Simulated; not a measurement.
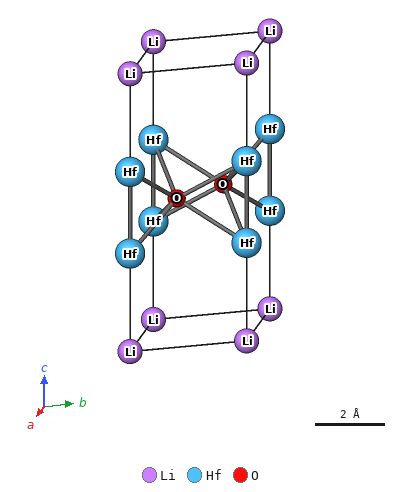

Figure 1. The structure (ball-and-stick view of the cell of the calculation, seen slightly off an axis).

# Single-point calculation, with input and output: LiHf2O2

- system: LiHf2O2 (5 atoms in the cell)
- method: DFT, revPBE, plane waves, PAW, Ueff = 2 eV on Hf d, no spin polarisation

The structure was made by a generator, so it may or may not be a known phase.

Input file:
```yaml
crystal:
  lattice:
    - [3.5801960838, 0.0, 0.0]
    - [-1.7900980419, 3.1005407591, 0.0]
    - [0.0, 0.0, 8.3646500784]
  atoms:
    - { symbol: Li, position: [0.0, 0.0, 0.0] }
    - { symbol: Hf, position: [0.0, 0.0, 0.3530051336] }
    - { symbol: Hf, position: [0.0, 0.0, 0.6469948664] }
    - { symbol: O, position: [0.3333333333, 0.6666666667, 0.5] }
    - { symbol: O, position: [0.6666666667, 0.3333333333, 0.5] }
kpoints:
  mp_grid: { grid: [8, 8, 4] }
hamiltonian:
  xc: revpbe
  hubbard: { sites: [{ species: Hf, l: d, u_eff: 2.0 }], double_counting: fll }
scf:
  occupations: { method: gaussian, width: 0.1 }
output:
  forces: true
  eigenvalues: true
  stress: true
```

Hardware: 1 thread of Arm Neoverse V2, 24 GiB of memory available, shared host.

Launched with:
```bash
dft run input.yaml --threads 1 --pin off --max-ram 2560MiB --backend cpu --events-out ev --progress --plain --runs-dir out
```

Log:
```
Li: projections on atomic orbitals take those of the free atom 1s2 2s1, of charge +0.00 (hamiltonian.pseudopotentials.projection_atoms); the dataset's partial waves leave at most 8.9e-11 of an orbital's norm unspanned inside its sphere
Hf: projections on atomic orbitals take those of the free atom [Kr 4d10] 4f14 5s2 5p6 5d2 6s2, of charge +0.00 (hamiltonian.pseudopotentials.projection_atoms); the dataset's partial waves leave at most 4.9e-5 of an orbital's norm unspanned inside its sphere
O: projections on atomic orbitals take those of the free atom [He] 2s2 2p4, of charge +0.00 (hamiltonian.pseudopotentials.projection_atoms); the dataset's partial waves leave at most 1.9e-8 of an orbital's norm unspanned inside its sphere
Engine: dft, aarch64-unknown-linux-gnu
Pseudopotentials: kind: paw
Pseudopotential: Li, paw, valence charge 3, recommended cutoff 420 eV (normal), Li.paw
Pseudopotential: Hf, paw, valence charge 26, recommended cutoff 420 eV (normal), Hf.paw
Pseudopotential: O, paw, valence charge 6, recommended cutoff 420 eV (normal), O.paw
Functional definition: revPBE
  parameter kappa = 1.245
  parameter beta = 0.06672455060314922
  exchange = pbe_x(kappa = kappa, mu = beta*pi^2/3)
  correlation = pbe_c(beta = beta)
Crystal: 5 atoms, lattice volume = 92.852 Å³
Basis set: ecut = 420 eV, 1797 PW (Γ), exchange–correlation on 48×48×120 points (8 copies of the dense FFT grid, shifted against one another)
Bands: 41, of which v1, the nominal top of the filled ones, is band 34 counted from 1 (33 counted from 0)
Symmetry: 24 space group operations
Space group: P6/mmm (ITA 191), of the structure as read, at distance tolerance 4.5e-5 Å
k-points: 30 of 256
Non-local potential: Li, projectors of the file, l = 0: 3, l = 1: 2, l = 2: 1
Non-local potential: Hf, projectors of the file, l = 0: 3, l = 1: 2, l = 2: 2, l = 3: 3
Non-local potential: O, projectors of the file, l = 0: 2, l = 1: 2, l = 2: 1
PAW form: soft (Blöchl's): semilocal exchange-correlation on the pseudo side does not see the compensation charge
PAW frozen core: Hf, regenerated for the run's functional, and the local potential with it (the file was generated under x = pbe(κ = 0.804, μ = 0.2195149727645171), c = pbe(β = 0.06672455060314922))
PAW frozen core: O, regenerated for the run's functional, and the local potential with it (the file was generated under x = pbe(κ = 0.804, μ = 0.2195149727645171), c = pbe(β = 0.06672455060314922))
PAW one-centre angular grid: Li, 110 points (default); XC on 64 Gauss nodes
PAW one-centre angular grid: Hf, 590 points (default); XC on 64 Gauss nodes
PAW one-centre angular grid: O, 110 points (default); XC on 64 Gauss nodes
Initial density: superposition of atomic densities (chi_scale 0.1, normalization cell, long waves of neutral atoms under a Hubbard term (reshape's long-wave potential 1.70 eV rms, cloud 2.41 Å wide))
Initial wavefunctions: pseudopotential atomic-orbital guess
Functional: x = revpbe(κ = 1.245, μ = 0.2195149727645171), c = pbe(β = 0.06672455060314922)
SCF iter   1: F=—  HF=-32805.196865 eV  |F-HF|=—  |Δ(HF+E_count)|=         —  Δρ=2.14e-1  dr2=7.68e1  ethr=3.10e-3  ⟨swp⟩=5.3  Hψ=3926  notcnv=0
preconditioner: auto → LDOS  [metal: Δε(μ)=0.047 eV  Ē_g=13.567 eV  σ=0.100 eV  W_gap=0.26  n_scr=36 (ndim 8)  ℏωp=27.0 eV  f_vac=0.063  D(μ)=3.73/eV (n_scr^D=36)  β→1.0]
SCF iter   2: F=—  HF=-32796.887278 eV  |F-HF|=—  |Δ(HF+E_count)|=    8.31e0  Δρ=8.10e-2  dr2=4.73e0  ethr=3.10e-3  ⟨swp⟩=4.2  Hψ=3206  notcnv=0  defer=63
SCF iter   3: F=—  HF=-32797.625659 eV  |F-HF|=—  |Δ(HF+E_count)|=   7.38e-1  Δρ=3.59e-2  dr2=2.29e0  ethr=3.10e-3  ⟨swp⟩=3.3  Hψ=3260  notcnv=0  defer=72
SCF iter   4: F=—  HF=-32797.100631 eV  |F-HF|=—  |Δ(HF+E_count)|=   5.25e-1  Δρ=1.50e-2  dr2=3.10e-1  ethr=3.10e-3  ⟨swp⟩=2.7  Hψ=2570  notcnv=0  defer=75
SCF iter   5: F=—  HF=-32796.990824 eV  |F-HF|=—  |Δ(HF+E_count)|=   1.10e-1  Δρ=5.53e-3  dr2=5.57e-2  ethr=4.63e-4  ⟨swp⟩=2.2  Hψ=2244  notcnv=0  defer=72
SCF iter   6: F=—  HF=-32796.992530 eV  |F-HF|=—  |Δ(HF+E_count)|=   1.71e-3  Δρ=6.10e-3  dr2=7.04e-2  ethr=8.32e-5  ⟨swp⟩=2.7  Hψ=2314  notcnv=0  defer=73
SCF iter   7: F=—  HF=-32796.987219 eV  |F-HF|=—  |Δ(HF+E_count)|=   5.31e-3  Δρ=1.96e-3  dr2=7.87e-3  ethr=8.32e-5  ⟨swp⟩=1.2  Hψ=1350  notcnv=0  defer=70
SCF iter   8: F=—  HF=-32796.986527 eV  |F-HF|=—  |Δ(HF+E_count)|=   6.93e-4  Δρ=2.54e-4  dr2=5.28e-5  ethr=1.17e-5  ⟨swp⟩=1.8  Hψ=1257  notcnv=0  defer=70
SCF iter   9: F=—  HF=-32796.986533 eV  |F-HF|=—  |Δ(HF+E_count)|=   6.38e-6  Δρ=1.12e-4  dr2=2.55e-5  ethr=7.88e-8  ⟨swp⟩=2.2  Hψ=2066  notcnv=0  defer=70
SCF iter  10: F=—  HF=-32796.986532 eV  |F-HF|=—  |Δ(HF+E_count)|=   8.26e-7  Δρ=6.84e-5  dr2=7.84e-6  ethr=3.81e-8  ⟨swp⟩=1.4  Hψ=1179  notcnv=0  defer=70
SCF iter  11: F=—  HF=-32796.986532 eV  |F-HF|=—  |Δ(HF+E_count)|=   6.29e-7  Δρ=1.61e-5  dr2=5.39e-7  ethr=1.17e-8  ⟨swp⟩=1.5  Hψ=1179  notcnv=0  defer=70
SCF iter  12: F=-32796.986532 eV  HF=-32796.986532 eV  |F-HF|=1.06e-8  |Δ(HF+E_count)|=   4.71e-8  Δρ=2.41e-6  dr2=1.20e-8  ethr=1.49e-10  ⟨swp⟩=11.3  Hψ=5409  notcnv=0
SCF 1 converged in 12 iterations: F = -32796.986532 eV  dr2 = 1.20e-8
  greatest PAW one-centre occupation: 0.999 electrons in one spin orbital (limit 2), on the Li atom at site 0 (counted from 0), in its partial waves of l = 0
```

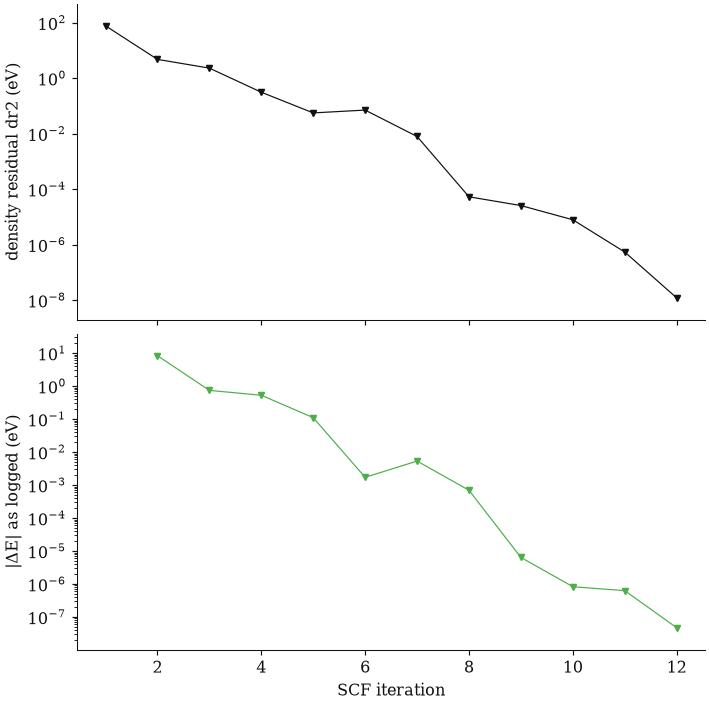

Figure 2. Convergence of the self-consistent field: density residual dr2 and size of the energy change against the SCF iteration. The residual falls almost steadily, with no more than small rises.

```
SCF converged after 12 iterations
Free energy (F): -32796.986532 eV
Harris-Foulkes:  -32796.986532 eV  (|F-HF|=1.06e-8)
Internal energy: -32796.977982 eV  (E = F + TS)
E sigma→0 (E₀):  -32796.982257 eV
Entropy (-TS):   -0.008550 eV (-1.710 meV/atom)
Fermi energy:    10.965033 eV
--- Per-component energies (eV) ---
  E_band       = -489.227728
  E_kinetic    = 1217.307557
  E_local      = -21488.426575  (includes V_loc(G=0)·N_el)
  E_nonlocal   = -2429.750094
  E_hartree    = 10084.369817
  E_xc         = -756.659413
  E_vxc        = -731.096810  (∫ρ·V_xc dr)
  E_hubbard    = 3.488411  (on-site DFT+U / exact-exchange correction)
  E_vhub       = 1.788028  (the Hubbard potential's part of the band-sum identity)
  E_paw        = -14208.208011  (= ΣΔE_a)
  E_vpaw       = 2772.215228  (= ΣTr[D̂ρ^β])
  E_aug_tail   = 0.004815  (compensation charges beyond the density's cutoff)
  E_ewald      = -5218.809205
  E_core_change = -0.295284  (= ΣΔE_core)
  E_smearing   = -0.008550  (= −TS)
  E_closure    = 0.000000  (closes the sum)
  Σ components = -32796.986532   (vs F -32796.986532, Δ=0.00e0)
--- Forces (eV/Å), atoms counted from 1 ---
  atom   1  Li    -0.00000000    -0.00000000     0.00000000
  atom   2  Hf     0.00000000     0.00000000    -0.31280686
  atom   3  Hf    -0.00000000     0.00000000     0.31280686
  atom   4  O      0.00000000    -0.00000000     0.00000000
  atom   5  O      0.00000000     0.00000000     0.00000000
  max |Σ_I F_I| component: 5.55e-17 eV/Å
--- Stress (GPa, compression-positive) ---
        3.996337       0.000000       0.000000
       -0.000000       3.996337       0.000000
        0.000000       0.000000       2.665823
  P = ⅓ Tr σ = 3.5528 GPa (35.528 kbar)
--- Band table (eV; the first three rows and the last of 30) ---
  k-point 0: bands = ["-52.1116", "-51.9236", "-35.6487", "-21.3902", "-20.8039", "-20.8039", "-20.5736", "-20.5736", "-19.6439", "-10.0468", "-5.6762", "-2.0602", "-2.0223", "-2.0187", "-2.0110", "-2.0110", "-1.9867", "-1.9433", "-1.9433", "-1.9258", "-1.9258", "-1.9009", "-1.8092", "-1.8092", "-1.7617", "3.1202", "4.1122", "4.1122", "7.6247", "7.6547", "7.6547", "8.1925", "9.7429", "9.7975", "12.6725", "12.6725", "13.1813", "14.5425", "14.7107", "14.7107", "15.0415"]
  k-point 1: bands = ["-52.1116", "-51.9236", "-35.6487", "-21.3903", "-20.8039", "-20.8039", "-20.5736", "-20.5736", "-19.6438", "-10.0468", "-5.6762", "-2.0602", "-2.0223", "-2.0187", "-2.0110", "-2.0110", "-1.9867", "-1.9433", "-1.9433", "-1.9258", "-1.9258", "-1.9009", "-1.8092", "-1.8092", "-1.7616", "3.1161", "4.1122", "4.1122", "7.6550", "7.6550", "7.8296", "8.1926", "9.2620", "9.7965", "12.6710", "12.6710", "13.6258", "14.7141", "14.7141", "14.9351", "15.0609"]
  k-point 2: bands = ["-52.1116", "-51.9236", "-35.6487", "-21.3904", "-20.8039", "-20.8039", "-20.5736", "-20.5736", "-19.6436", "-10.0469", "-5.6762", "-2.0602", "-2.0223", "-2.0187", "-2.0110", "-2.0110", "-1.9867", "-1.9433", "-1.9433", "-1.9258", "-1.9258", "-1.9010", "-1.8092", "-1.8092", "-1.7615", "3.1120", "4.1121", "4.1121", "7.6554", "7.6554", "8.1922", "8.2741", "8.6030", "9.7913", "12.6695", "12.6695", "13.8743", "14.7175", "14.7175", "15.0823", "15.0823"]
  k-point 29: bands = ["-52.1023", "-51.9143", "-35.6470", "-21.3038", "-21.0143", "-20.9388", "-20.7144", "-20.6669", "-19.6209", "-8.3318", "-7.8792", "-2.0547", "-2.0409", "-2.0370", "-2.0287", "-1.9716", "-1.9606", "-1.9440", "-1.9405", "-1.9271", "-1.9269", "-1.9124", "-1.8196", "-1.8158", "-1.7494", "3.1289", "5.7810", "5.8433", "6.2034", "7.2456", "10.4034", "10.8957", "11.4621", "11.5540", "11.7518", "12.0603", "13.2864", "14.3082", "14.6644", "14.6872", "15.0096"]
Occupation matrices written to [file]
```

Summary:

```json
{"quantity": "outcome", "value": "converged"}
{"quantity": "space group (tolerance 0.01 Å)", "value": "P6/mmm (191)"}
{"quantity": "electrons treated", "value": "67"}
{"quantity": "free energy", "value": "−32796.9865 eV"}
{"quantity": "Fermi energy", "value": "10.965 eV"}
{"quantity": "gap on the k-point mesh", "value": "none (metallic)"}
{"quantity": "pressure", "value": "3.55 GPa"}
{"quantity": "largest force (length of the vector)", "value": "0.313 eV/Å"}
{"quantity": "wall time", "value": "9.8 s"}
{"quantity": "peak memory", "value": "0.46 GiB"}
```

Notes:

Settings chosen away from the usual ones: hamiltonian.hubbard set to {"sites": [{"species": "Hf", "l": "d", "u_eff": 2.0}], "double_counting": "fll"}; hamiltonian.xc set to revpbe (from pbe); kpoints.mp_grid.grid set to [8, 8, 4] (from [12, 12, 6]); basis.ecutwfc removed. These settings are looser than, or depart from, a standard set-up, so the numbers are not reference values for this system. Spin–orbit coupling is left out, which matters for Hf. The cell holds an odd number of electrons but the run has no spin polarisation, so it comes out as a metal.
